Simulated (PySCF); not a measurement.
# Spin–spin coupling calculation, with input and output: CH7NOSi

The run: spin–spin coupling calculation of CH7NOSi. Method and program: LDA/cc-pVTZ indirect spin-spin coupling, non-relativistic, gas phase (PySCF 2.14.0).

The run did not end well. The geometry comes from this level: GFN2-xTB.

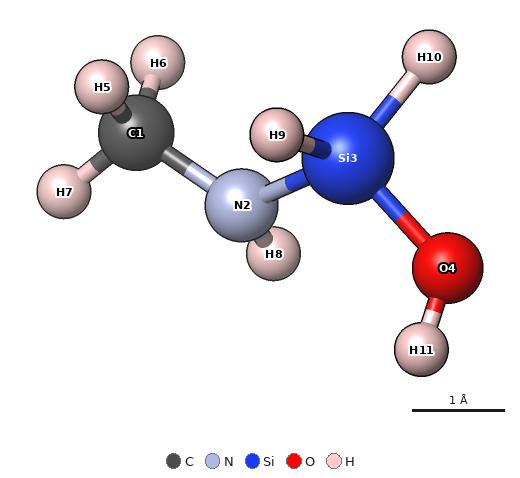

Fig. 1: The input geometry (ball-and-stick view, seen at a tilt; atoms are numbered from 1 in the order of the input). Bond lengths as drawn: C–H 1.09 to 1.10 Å, C–N 1.44 Å, H–N 1.01 Å, H–O 0.95 Å, H–Si 1.46 Å, N–Si 1.72 Å and O–Si 1.63 Å.

Outcome

| quantity | value |
| --- | --- |
| outcome | not converged |
| total energy | −459.369117 hartree |
| HOMO | −5.19 eV |
| LUMO | −0.32 eV |
| dipole moment | 1.89 D |
| hardware | 1 CPU thread, shared host |
| wall time | 7.5 s |
| peak memory | 0.54 GiB |

What went wrong

Some settings of this run were drawn to be unusual or wrong. The run did not converge. At least one of its steps failed, so the values that rest on that step are not results.

Input
```
{"job": {"kind": "j", "xc": "LDA", "basis": "cc-pVTZ", "scf": {"max_cycle": 3}}, "charge": 0, "multiplicity": 1}
C     -1.610987    -0.348759    -0.057569
N     -0.237331    -0.108808    -0.425927
Si     0.978134     0.336515     0.709909
O      2.395576     0.435620    -0.080010
H     -1.629898    -0.846020     0.909334
H     -2.196497     0.574524     0.022681
H     -2.091210    -0.997150    -0.793669
H     -0.173818     0.303081    -1.346564
H      0.961523    -0.730339     1.712369
H      0.908597     1.672988     1.296773
H      2.701334    -0.288982    -0.618499
```

The first line tells a small driver script what to run in PySCF; the rest is the geometry in Å.

Command:
```bash
OMP_NUM_THREADS=1 python <driver script> task.json out
```

Output
```
final grid: 82944 points
cycle   1  E = -459.2016171814  dE =  3.413e-01  |g| = 9.693e-01  |ddm| = 6.577e+00
cycle   2  E = -458.5700170032  dE =  6.316e-01  |g| = 2.013e+00  |ddm| = 3.793e+00
cycle   3  E = -459.3691171358  dE = -7.991e-01  |g| = 1.930e-01  |ddm| = 2.681e+00
SCF not converged, last energy = -459.3691171358
```

Hardware: one thread of Arm Neoverse N1. The machine was shared with other jobs.
